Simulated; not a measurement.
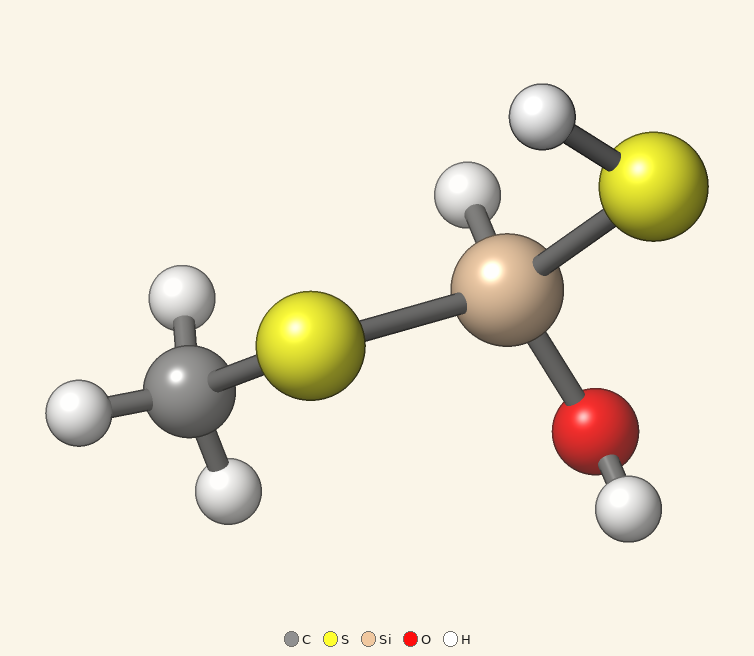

The picture shows a molecular structure as a ball-and-stick model.

Description:

It has 11 atoms: 1 carbon, 6 hydrogen, 1 oxygen, 2 sulfur and 1 silicon (CH6OS2Si). Its SMILES string is `CS[Si@H](O)S`. It has no ring. Among its groups: Si–H bond, Si–O bond. The point group is C1. Coordination: 1 C tetrahedral; 2 S bent; 1 Si tetrahedral; 1 O bent.

More results for the same structure follow; atom numbers are the same in all pictures, views and colours differ. The geometry was computed by an optimisation with PBE0-D4/def2-TZVP. No frequency run is at hand to confirm it as a minimum.

## Shape

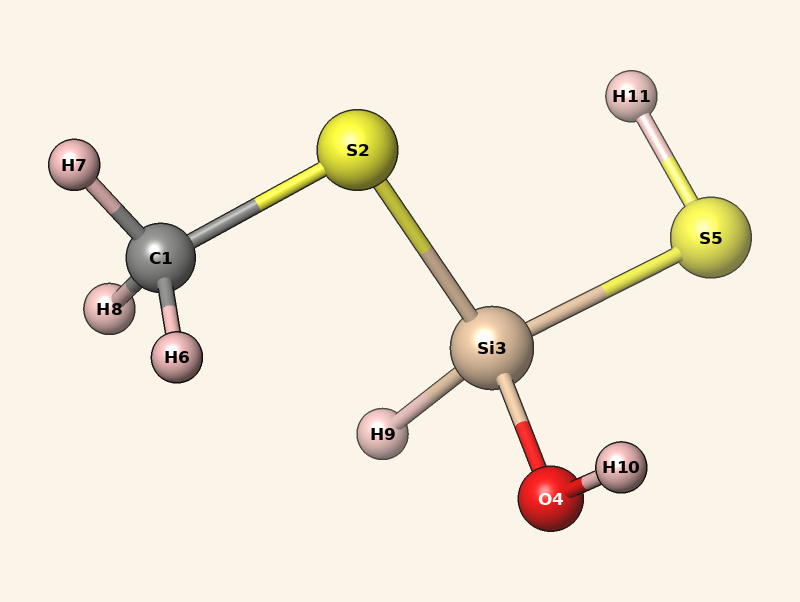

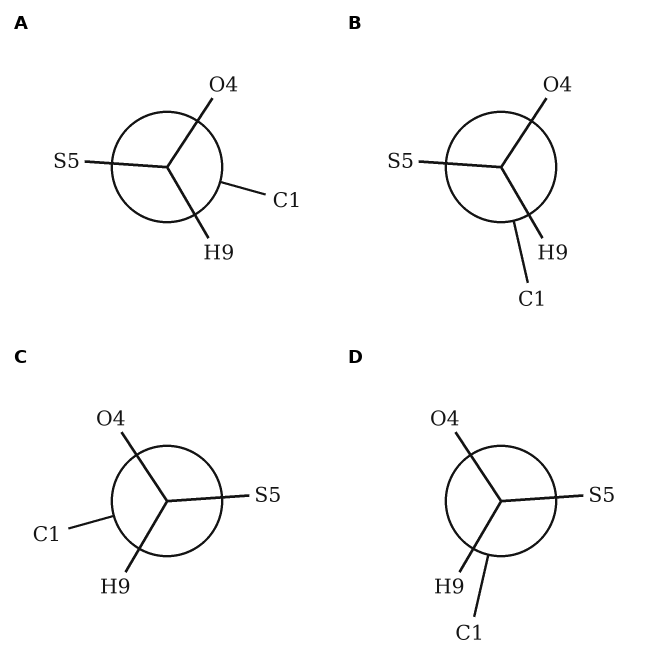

Atoms fade into the background with distance from the viewer. Bonds that would overlap in a projection are set slightly apart. No frequency run is at hand to confirm it as a minimum.

Which Newman projection shows the view along Si3–S2, with Si3 in front?

Answer. C. The torsion angle S5–Si3–S2–C1 is 168°, antiperiplanar (anti).

## Electronic properties

No frequency run is at hand to confirm it as a minimum. Level of theory: RKS PBE0-D4/def2-TZVPP.

Computed properties:

- HOMO energy (Kohn–Sham orbital): −7.21 eV
- LUMO energy (Kohn–Sham orbital): 0.11 eV
- HOMO–LUMO gap: 7.32 eV
- dispersion correction: −25.1 kJ/mol

## Dipole moment

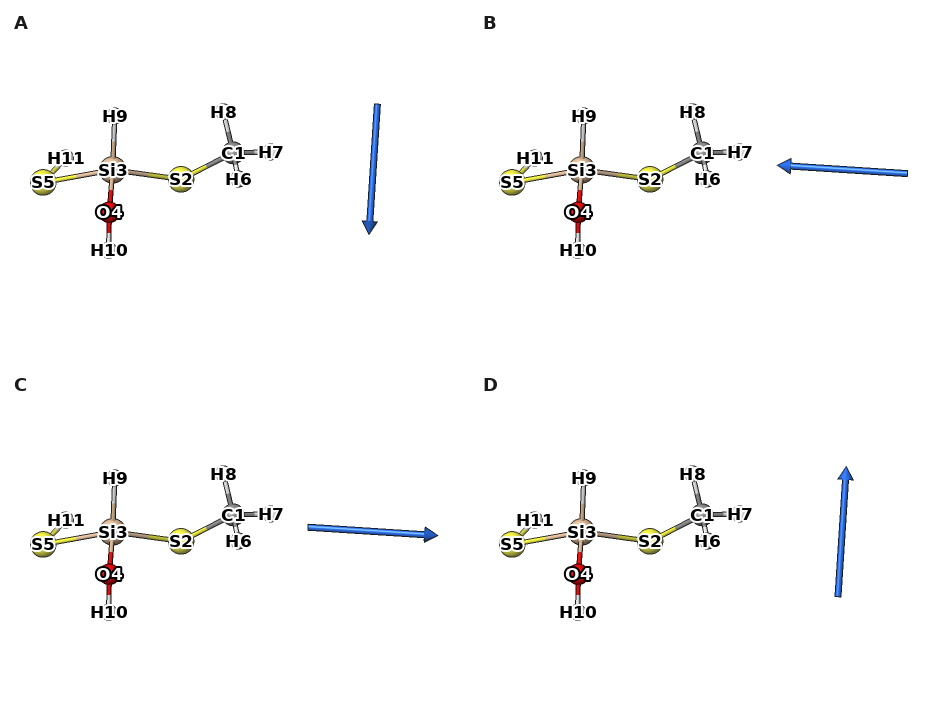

The same molecule four times, each with an arrow. No frequency run is at hand to confirm it as a minimum. Level of theory: RKS ωB97M-V/def2-TZVPP.

Which arrow points along the dipole moment, from the negative to the positive end?

Answer. C. The dipole moment is 1.60 D; it points from the side of S5 to the side of H7 (the outermost atoms at the two ends).

## Charges

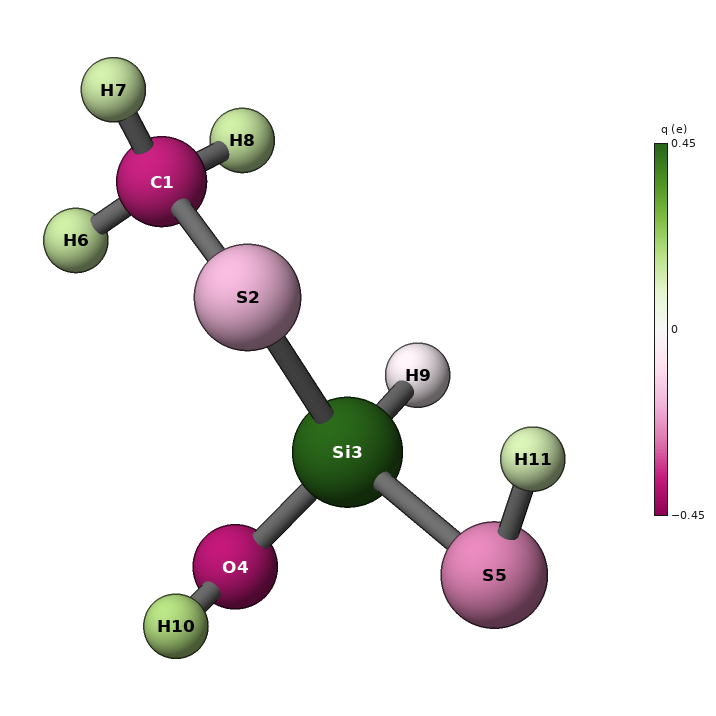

Atoms are coloured by their Mulliken charges. No frequency run is at hand to confirm it as a minimum. Properties computed with RKS ωB97M-V/def2-TZVPP.

Which atom carries the highest charge (most positive or least negative)?

Answer. Si3 (0.44 e).

And the lowest?

Answer. O4 (−0.37 e).

Give the Mulliken charges atom by atom.

| atom | value (e) |
| --- | --- |
| C1 | −0.35 |
| S2 | −0.18 |
| Si3 | 0.44 |
| O4 | −0.37 |
| S5 | −0.25 |
| H6 | 0.15 |
| H7 | 0.14 |
| H8 | 0.14 |
| H9 | −0.03 |
| H10 | 0.18 |
| H11 | 0.13 |

Mulliken values depend strongly on the basis set and can even reverse the polarity of a bond.

Wall times with 11 atoms in the input: PBE0-D4/def2-TZVPP single point, 4.1 s; wB97M-V/def2-TZVPP single point, 14 s; PBE0-D4/def2-TZVP relaxation, 51 s. They ran on 4 threads of Arm Neoverse V1. Launch command: `dft run in.yaml --threads 4 --pin off --events-out ev --progress --plain --max-ram 10444MiB`. Each time covers all that its run computed. The hosts were shared, so the times are rough. The program was a development build.
